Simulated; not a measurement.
System: NaP₂, space group P-1 (No. 2), 6 atoms in the cell.

```xyz
6
Lattice="3.2766 -0.0004 -0.0019 -1.4072 5.4546 0.0078 -0.4002 -1.1192 6.8663" Properties=species:S:1:pos:R:3 pbc="T T T"
Na   -0.7796    4.1100    1.1976
Na    2.2488    0.2250    5.6746
P     0.7337    2.8127    5.3880
P     2.3725    1.1717    2.9217
P     0.7356    1.5222    1.4842
P    -0.9032    3.1632    3.9505
```

Method: DFT PBE+D3(BJ), scalar-relativistic, plane waves, PAW, no spin polarisation, 8×6×4 k mesh, 420 eV cutoff.

What will the band structure look like? The path is Γ–X|Y–Γ–Z|R2–Γ–T2|U2–Γ–V2.

A semiconductor. The gap along this path is 1.00 eV and indirect, from the valence-band top at Y to the conduction-band bottom between Γ and T2; the smallest direct gap is 1.63 eV, at Y. Points of the k mesh off the path narrow it to 0.87 eV. The top valence level at Y is a single band, not degenerate (spin aside). The top valence band spans 1.3 eV and the lowest conduction band 0.7 eV. The direct gaps are 2.61 eV at Γ and 1.98 eV at V2.

The structure is an invented one, so it need not be a known or stable phase.

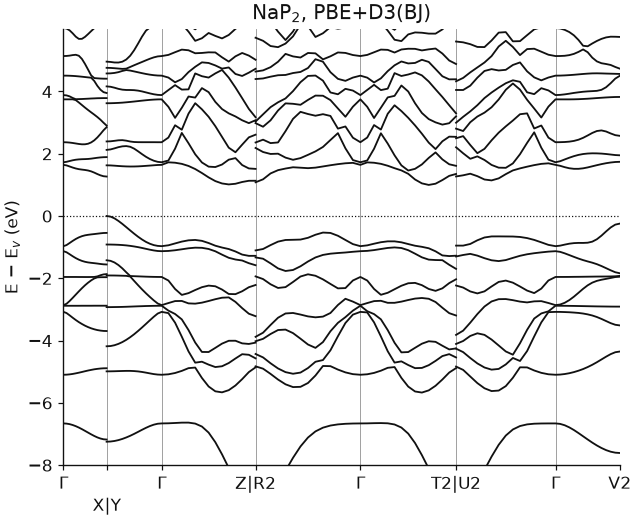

Band structure. Energies are counted from the top of the valence band.

The PBE+D3(BJ) single point behind this (6 atoms in its input) took 1.9 min (wall time) on one thread of Arm Neoverse V2, with a peak memory of 0.9 GiB. Launch command: `dft run input.yaml --threads 1 --pin off --max-ram 2048MiB --backend cpu --events-out ev --progress --plain --runs-dir out`. The host was shared with other jobs. The program was a development build.
